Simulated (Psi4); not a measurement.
Frequency calculation of CH₃AlCl (part 1 of 3)

The run: frequency calculation of CH₃AlCl, multiplicity 2, SMILES [CH3][Al][Cl]. Method and program: HF/aug-cc-pVDZ, UHF (Psi4 1.11).

The geometry comes from this level: PBE0-D4/def2-TZVP.

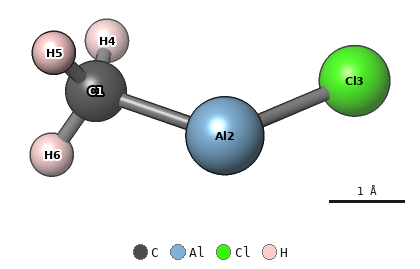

Figure 1. The structure as given in the input (ball-and-stick view, seen at a tilt; atoms are numbered from 1 in the order of the input). Sticks mark near contacts.

### Results in brief

```csv
quantity,value
outcome,converged
total energy,−741.091962 hartree
basis functions,104
⟨S²⟩,0.756
zero-point energy,0.038020 hartree
dipole moment,2.18 D
"wavenumbers, lowest and highest",39 and 3234 cm⁻¹
hardware,"1 thread of Intel Xeon (Sapphire Rapids), 64 GiB of memory available, shared host"
wall time,85 s
peak memory,0.42 GiB
```

### Remarks

Settings noted for this run: df_basis_scf set to cc-pvdz-jkfit; basis_guess set to true; e_convergence set to 1e-10. Also noted for this run: frequencies away from a stationary point.

### The input (ch3alcl.inp)
```
memory 1.6 GB

molecule {
  0 2
  C     -0.441400     0.449000    -0.287200
  Al     0.123100    -1.352900     0.254500
  Cl     2.028600    -1.546300     1.168800
  H      0.335300     1.177300    -0.041400
  H     -1.368200     0.727800     0.222100
  H     -0.635200     0.481000    -1.363100
  symmetry c1
}

set basis aug-cc-pVDZ
set reference uhf
set scf_type df
set t 500.0
set df_basis_scf cc-pvdz-jkfit
set basis_guess true
set e_convergence 1e-10
set rotational_symmetry_number 1

E, wfn = frequencies("scf", return_wfn=True)
```

Command:
```bash
psi4 -i ch3alcl.inp -o ch3alcl.out -n 1
```

### Log
```
Psi4 1.11 release

gradient() will perform analytic gradient computation.

  //>>>>>>>>>>>>>>>>>>>>>>>>>>>>>>>>>>>//
  //      Guess SCF, pcseg-0 Basis     //
  //<<<<<<<<<<<<<<<<<<<<<<<<<<<<<<<<<<<//

   => Loading Basis Set <=

    Name: PCSEG-0
    Role: ORBITAL
    Keyword: BASIS

         ---------------------------------------------------------
                           SCF Castup computation
         ---------------------------------------------------------
                                   SCF
                              UHF Reference
                        1 Threads,   1525 MiB Core
         ---------------------------------------------------------

  ==> Geometry <==

    Molecular point group: c1
    Full point group: C1

    Geometry (in Angstrom), charge = 0, multiplicity = 2:

       Center              X                  Y                   Z               Mass
    ------------   -----------------  -----------------  -----------------  -----------------
         C           -1.315479635518     1.524467467595    -0.847134771623    12.000000000000
         AL          -0.750979635518    -0.277432532405    -0.305434771623    26.981538530000
         CL           1.154520364482    -0.470832532405     0.608865228377    34.968852682000
         H           -0.538779635518     2.252767467595    -0.601334771623     1.007825032230
         H           -2.242279635518     1.803267467595    -0.337834771623     1.007825032230
         H           -1.509279635518     1.556467467595    -1.923034771623     1.007825032230

  Running in c1 symmetry.

  Rotational constants: A =      0.78523  B =      0.11452  C =      0.10184 [cm^-1]
  Rotational constants: A =  23540.57703  B =   3433.35290  C =   3053.09711 [MHz]
  Nuclear repulsion =  116.150337043944958

  Charge       = 0
  Multiplicity = 2
  Electrons    = 39
  Nalpha       = 20
  Nbeta        = 19

  ==> Algorithm <==

  SCF Algorithm Type is DF.
  DIIS enabled.
  MOM disabled.
  Fractional occupation disabled.
  Guess Type is SAD.
  Energy threshold   = 1.00e-10
  Density threshold  = 1.00e-08
  Integral threshold = 1.00e-12

  ==> Primary Basis <==

  Basis Set: PCSEG-0
    Blend: PCSEG-0
    Number of shells: 25
    Number of basis functions: 41
    Number of Cartesian functions: 41
    Spherical Harmonics?: true
    Max angular momentum: 1

   => Loading Basis Set <=

    Name: (PCSEG-0 AUX)
    Role: JKFIT
    Keyword: DF_BASIS_SCF

  ==> Integral Setup <==

  DFHelper Memory: AOs need 0.006 GiB; user supplied 1.118 GiB.
  SCF_SUBTYPE=INCORE selected. In-core MEM_DF algorithm will be used.
  Using in-core AOs.

  ==> MemDFJK: Density-Fitted J/K Matrices <==

    J tasked:                   Yes
    K tasked:                   Yes
    wK tasked:                   No
    Memory [MiB]:              1144
    Algorithm:                 Core
    Schwarz Cutoff:           1E-12
    Mask sparsity (%):       3.6883
    Fitting Condition:        1E-10

   => Auxiliary Basis Set <=

  Basis Set: (PCSEG-0 AUX)
    Blend: DEF2-UNIVERSAL-JKFIT
    Number of shells: 119
    Number of basis functions: 385
    Number of Cartesian functions: 459
    Spherical Harmonics?: true
    Max angular momentum: 4

  Minimum eigenvalue in the overlap matrix is 1.8523941744E-02.
  Reciprocal condition number of the overlap matrix is 3.9368106991E-03.
    Using symmetric orthogonalization.

  ==> Pre-Iterations <==

  SCF Guess: Superposition of Atomic Densities via on-the-fly atomic UHF (no occupation information).

   -------------------------
    Irrep   Nso     Nmo
   -------------------------
     A         41      41
   -------------------------
    Total      41      41
   -------------------------

  ==> Iterations <==

                           Total Energy        Delta E     RMS |[F,P]|

   @DF-UHF iter SAD:  -739.42933262575980   -7.39429e+02   0.00000e+00
   @DF-UHF iter   1:  -740.02335435090845   -5.94022e-01   8.59309e-03 ADIIS/DIIS
   @DF-UHF iter   2:  -740.08570812684729   -6.23538e-02   3.73044e-03 ADIIS/DIIS
   @DF-UHF iter   3:  -740.09765092978262   -1.19428e-02   4.97534e-04 ADIIS/DIIS
   @DF-UHF iter   4:  -740.09825306995958   -6.02140e-04   1.58052e-04 ADIIS/DIIS
   @DF-UHF iter   5:  -740.09830002099591   -4.69510e-05   6.37912e-05 DIIS
   @DF-UHF iter   6:  -740.09831693220076   -1.69112e-05   3.04826e-05 DIIS
   @DF-UHF iter   7:  -740.09832214483788   -5.21264e-06   1.18539e-05 DIIS
   @DF-UHF iter   8:  -740.09832296597062   -8.21133e-07   3.04883e-06 DIIS
   @DF-UHF iter   9:  -740.09832300453400   -3.85634e-08   9.24791e-07 DIIS
   @DF-UHF iter  10:  -740.09832300758796   -3.05397e-09   3.79257e-07 DIIS
   @DF-UHF iter  11:  -740.09832300820165   -6.13682e-10   1.03009e-07 DIIS
   @DF-UHF iter  12:  -740.09832300824644   -4.47926e-11   2.75574e-08 DIIS
   @DF-UHF iter  13:  -740.09832300824962   -3.18323e-12   5.71966e-09 DIIS
  Energy and wave function converged.

  ==> Post-Iterations <==

   @Spin Contamination Metric:   3.899304190E-03
   @S^2 Expected:                7.500000000E-01
   @S^2 Observed:                7.538993042E-01
   @S   Expected:                5.000000000E-01
   @S   Observed:                5.000000000E-01

    Orbital Energies [Eh]
    ---------------------

    Alpha Occupied:

       1A   -104.735133     2A    -58.484821     3A    -11.220690
       4A    -10.388937     5A     -8.010694     6A     -8.006494
       7A     -8.006166     8A     -4.881120     9A     -3.280051
      10A     -3.275274    11A     -3.274318    12A     -1.059292
      13A     -0.944283    14A     -0.568786    15A     -0.563687
      16A     -0.559859    17A     -0.474240    18A     -0.454473
      19A     -0.449658    20A     -0.311487

    Alpha Virtual:

      21A      0.035185    22A      0.146093    23A      0.151983
      24A      0.260232    25A      0.275303    26A      0.282000
      27A      0.288260    28A      0.738565    29A      0.744598
      30A      0.754059    31A      0.827730    32A      0.844175
      33A      0.925604    34A      1.011283    35A      1.072722
      36A      1.219573    37A      1.226906    38A      1.251119
      39A      1.291465    40A      1.332865    41A      1.434985

    Beta Occupied:

       1A   -104.734138     2A    -58.478944     3A    -11.215527
       4A    -10.387865     5A     -8.007942     6A     -8.006054
       7A     -8.004764     8A     -4.871637     9A     -3.272160
      10A     -3.270506    11A     -3.264355    12A     -1.051429
      13A     -0.931317    14A     -0.564058    15A     -0.560637
      16A     -0.529670    17A     -0.454787    18A     -0.454203
      19A     -0.429822

    Beta Virtual:

      20A      0.016951    21A      0.071876    22A      0.166160
      23A      0.186001    24A      0.278609    25A      0.287128
      26A      0.295832    27A      0.300997    28A      0.760483
      29A      0.761661    30A      0.784040    31A      0.833416
      32A      0.847161    33A      0.932064    34A      1.020670
      35A      1.078471    36A      1.224407    37A      1.233495
      38A      1.262443    39A      1.292646    40A      1.340948
      41A      1.442342

    Final Occupation by Irrep:
              A
    DOCC [    19 ]
    SOCC [     1 ]
    NA   [    20 ]
    NB   [    19 ]

  @DF-UHF Final Energy:  -740.09832300824962

   => Energetics <=

    Nuclear Repulsion Energy =            116.1503370439449583
    One-Electron Energy =               -1255.0580424408917679
    Two-Electron Energy =                 398.8093823886970881
    Total Energy =                       -740.0983230082497357

  UHF NO Occupations:
  HONO-2 :   18  A 1.9997907
  HONO-1 :   19  A 1.9985359
  HONO-0 :   20  A 1.0000000
  LUNO+0 :   21  A 0.0014641
  LUNO+1 :   22  A 0.0002093
  LUNO+2 :   23  A 0.0001894
  LUNO+3 :   24  A 0.0000348

Computation Completed

  //>>>>>>>>>>>>>>>>>>>>>>>>>>>>>>>>>>>//
  //                SCF                //
  //<<<<<<<<<<<<<<<<<<<<<<<<<<<<<<<<<<<//

   => Loading Basis Set <=

    Name: AUG-CC-PVDZ
    Role: ORBITAL
    Keyword: BASIS

         ---------------------------------------------------------
                                   SCF
                              UHF Reference
                        1 Threads,   1525 MiB Core
         ---------------------------------------------------------

  ==> Primary Basis <==

  Basis Set: AUG-CC-PVDZ
    Blend: AUG-CC-PVDZ
    Number of shells: 46
    Number of basis functions: 104
    Number of Cartesian functions: 110
    Spherical Harmonics?: true
    Max angular momentum: 2

   => Loading Basis Set <=

    Name: CC-PVDZ-JKFIT
    Role: JKFIT
    Keyword: DF_BASIS_SCF

  Computing basis projection from PCSEG-0 to AUG-CC-PVDZ

  ==> Integral Setup <==

  DFHelper Memory: AOs need 0.032 GiB; user supplied 1.118 GiB.
  SCF_SUBTYPE=INCORE selected. In-core MEM_DF algorithm will be used.
  Using in-core AOs.

  ==> MemDFJK: Density-Fitted J/K Matrices <==

    J tasked:                   Yes
    K tasked:                   Yes
    wK tasked:                   No
    Memory [MiB]:              1144
    Algorithm:                 Core
    Schwarz Cutoff:           1E-12
    Mask sparsity (%):       0.0000
    Fitting Condition:        1E-10

   => Auxiliary Basis Set <=

  Basis Set: CC-PVDZ-JKFIT
    Blend: CC-PVDZ-JKFIT
    Number of shells: 123
    Number of basis functions: 363
    Number of Cartesian functions: 416
    Spherical Harmonics?: true
    Max angular momentum: 3

  Minimum eigenvalue in the overlap matrix is 5.8567621203E-04.
  Reciprocal condition number of the overlap matrix is 6.3536877945E-05.
    Using symmetric orthogonalization.

  ==> Pre-Iterations <==

  SCF Guess: Orbitals guess was supplied from a previous computation.

   -------------------------
    Irrep   Nso     Nmo
   -------------------------
     A        104     104
   -------------------------
    Total     104     104
   -------------------------

  ==> Iterations <==

                           Total Energy        Delta E     RMS |[F,P]|

   @DF-UHF iter   0:  -741.02006873019809   -7.41020e+02   4.08481e-03
   @DF-UHF iter   1:  -741.08678900378777   -6.67203e-02   7.59932e-04 ADIIS/DIIS
   @DF-UHF iter   2:  -741.09138610277682   -4.59710e-03   2.48896e-04 ADIIS/DIIS
   @DF-UHF iter   3:  -741.09187967205241   -4.93569e-04   6.96246e-05 DIIS
   @DF-UHF iter   4:  -741.09195564407344   -7.59720e-05   1.90402e-05 DIIS
   @DF-UHF iter   5:  -741.09196076487785   -5.12080e-06   6.63566e-06 DIIS
   @DF-UHF iter   6:  -741.09196187135842   -1.10648e-06   2.10074e-06 DIIS
   @DF-UHF iter   7:  -741.09196199039445   -1.19036e-07   9.02241e-07 DIIS
   @DF-UHF iter   8:  -741.09196201162899   -2.12345e-08   2.80115e-07 DIIS
   @DF-UHF iter   9:  -741.09196201372004   -2.09104e-09   9.34369e-08 DIIS
   @DF-UHF iter  10:  -741.09196201401596   -2.95927e-10   4.15446e-08 DIIS
   @DF-UHF iter  11:  -741.09196201407690   -6.09361e-11   1.99146e-08 DIIS
   @DF-UHF iter  12:  -741.09196201409009   -1.31877e-11   8.78341e-09 DIIS
  Energy and wave function converged.

  ==> Post-Iterations <==

   @Spin Contamination Metric:   5.738693948E-03
   @S^2 Expected:                7.500000000E-01
   @S^2 Observed:                7.557386939E-01
   @S   Expected:                5.000000000E-01
   @S   Observed:                5.000000000E-01

    Final Occupation by Irrep:
              A
    DOCC [    19 ]
    SOCC [     1 ]
    NA   [    20 ]
    NB   [    19 ]

  @DF-UHF Final Energy:  -741.09196201409009

   => Energetics <=

    Nuclear Repulsion Energy =            116.1503370439449583
    One-Electron Energy =               -1256.6302637527744537
    Two-Electron Energy =                 399.3879646947393667
    Total Energy =                       -741.0919620140900861

  UHF NO Occupations:
  HONO-2 :   18  A 1.9997225
  HONO-1 :   19  A 1.9976427
  HONO-0 :   20  A 1.0000000
  LUNO+0 :   21  A 0.0023573
  LUNO+1 :   22  A 0.0002775
  LUNO+2 :   23  A 0.0001223
  LUNO+3 :   24  A 0.0000356

Computation Completed

Properties will be evaluated at   0.000000,   0.000000,   0.000000 [a0]

Properties computed using the SCF density matrix

 Multipole Moments:

 ------------------------------------------------------------------------------------
     Multipole            Electronic (a.u.)      Nuclear  (a.u.)        Total (a.u.)
 ------------------------------------------------------------------------------------

 L = 1.  Multiply by 2.5417464519 to convert [e a0] to [Debye]
 Dipole X            :          3.6408266           -4.3824748           -0.7416482
 Dipole Y            :         -5.7395288            5.9498617            0.2103329
 Dipole Z            :          2.5805128           -2.9573384           -0.3768256
 Magnitude           :                                                    0.8580673

 ------------------------------------------------------------------------------------

	total time  =          2 seconds =       0.03 minutes

         ------------------------------------------------------------
                                   SCF GRAD
         ------------------------------------------------------------

  ==> Geometry <==

    Molecular point group: c1
    Full point group: C1

    Geometry (in Angstrom), charge = 0, multiplicity = 2:

       Center              X                  Y                   Z               Mass
    ------------   -----------------  -----------------  -----------------  -----------------
         C           -1.315479635518     1.524467467595    -0.847134771623    12.000000000000
         AL          -0.750979635518    -0.277432532405    -0.305434771623    26.981538530000
         CL           1.154520364482    -0.470832532405     0.608865228377    34.968852682000
         H           -0.538779635518     2.252767467595    -0.601334771623     1.007825032230
         H           -2.242279635518     1.803267467595    -0.337834771623     1.007825032230
         H           -1.509279635518     1.556467467595    -1.923034771623     1.007825032230

  Nuclear repulsion =  116.150337043944958

  ==> Basis Set <==

  Basis Set: AUG-CC-PVDZ
    Blend: AUG-CC-PVDZ
    Number of shells: 46
    Number of basis functions: 104
    Number of Cartesian functions: 110
    Spherical Harmonics?: true
    Max angular momentum: 2

  ==> DFJKGrad: Density-Fitted SCF Gradients <==

    Gradient:                    1
    J tasked:                  Yes
    K tasked:                  Yes
    wK tasked:                  No
    Integrals threads:           1
    Memory [MiB]:             1144
    Schwarz Cutoff:          1E-12
    Fitting Condition:       1E-10
```
